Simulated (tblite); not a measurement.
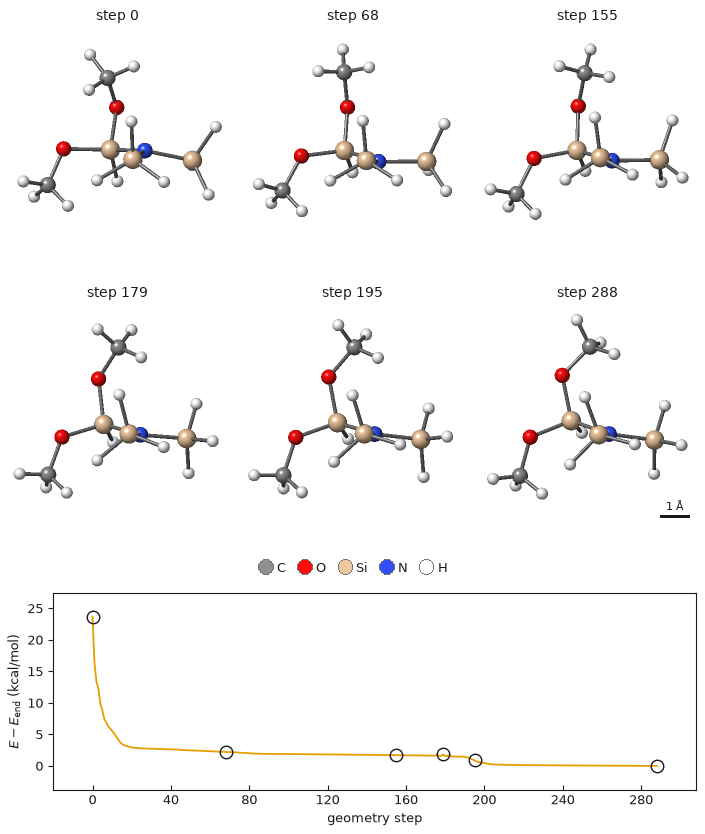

Frames of a relaxation of C₂H₁₃NO₂Si₃, marked on the history of the run. The picture is a ball-and-stick view, seen at a tilt.

Level of theory: tblite 0.8.0, GFN2-xTB geometry optimisation, gas phase. 

**What happens along the run?**

The energy falls by 23.7 kcal/mol in 288 geometry steps. The atom that moves furthest after the best rigid fit is an H atom (1.75 Å). Largest moves by element: H 1.75 Å, O 1.50 Å, C 0.58 Å, Si 0.41 Å, N 0.30 Å. Among the contacts that change: O–Si 1.755 → 1.614 Å, O–Si 1.698 → 1.611 Å, C–H 1.130 → 1.091 Å, N–Si 1.714 → 1.747 Å. Bond angles that change, for instance: Si–O–C 104.6° → 124.4°, C–O–Si 113.8° → 124.8°, O–Si–H 104.9° → 112.8°. Among other motions, groups turn about C–O by about 145°, O–Si by about 110°. Cost: 8.1 s on 1 thread of Intel(R) Xeon(R) Processor @ 2.70GHz (shared host). From step 0 to 68: H atoms move most (0.69 Å), energy −21.5 kcal/mol. From step 68 to 155: an H atom moves most (0.68 Å), energy −0.51 kcal/mol. From step 155 to 179: an H atom moves most (0.69 Å), energy +0.11 kcal/mol. From step 179 to 195: an O atom moves most (0.31 Å), energy −0.94 kcal/mol. From step 195 to 288: an H atom moves most (0.38 Å), energy −0.88 kcal/mol.
